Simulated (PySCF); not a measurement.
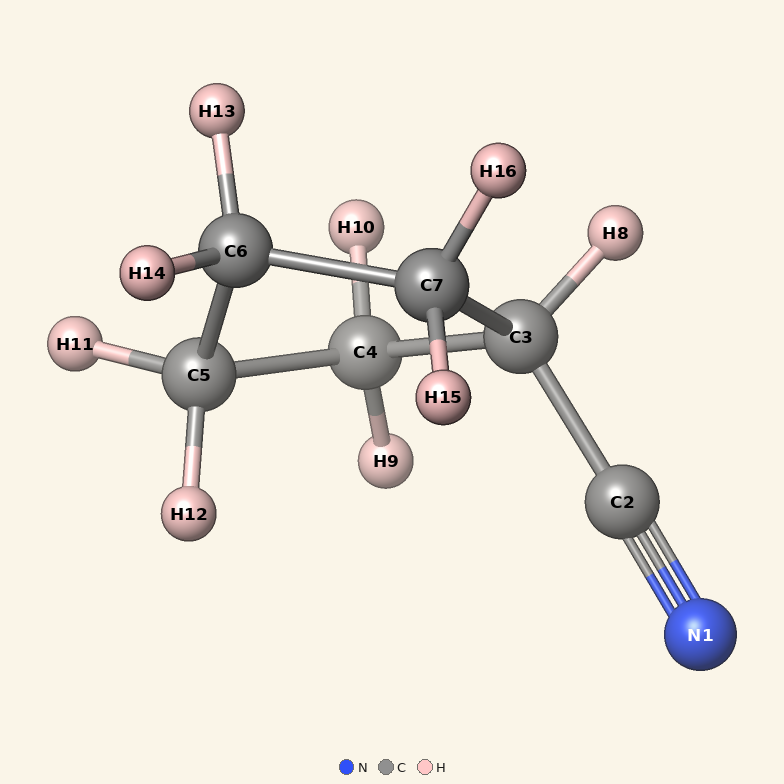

Depth is shown by fading: the farther an atom, the more it takes the colour of the background. The geometry was computed by an optimisation with PBE0-D3(BJ)/def2-SVP. No frequency run is at hand to confirm it as a minimum.

What is the conformation of the ring C3–C4–C5–C6–C7?

It is between envelope and twist. The Cremer–Pople amplitude Q is 0.41 Å.

Give the torsion angles round the ring, beginning with the bond from its second to its third atom.

38°, −43°, 31°, −7°, −19°.

Timing: the PBE0-D3(BJ)/def2-SVP geometry optimisation behind this (16 atoms in its input) took 29 s of wall time on one thread (processor not recorded).
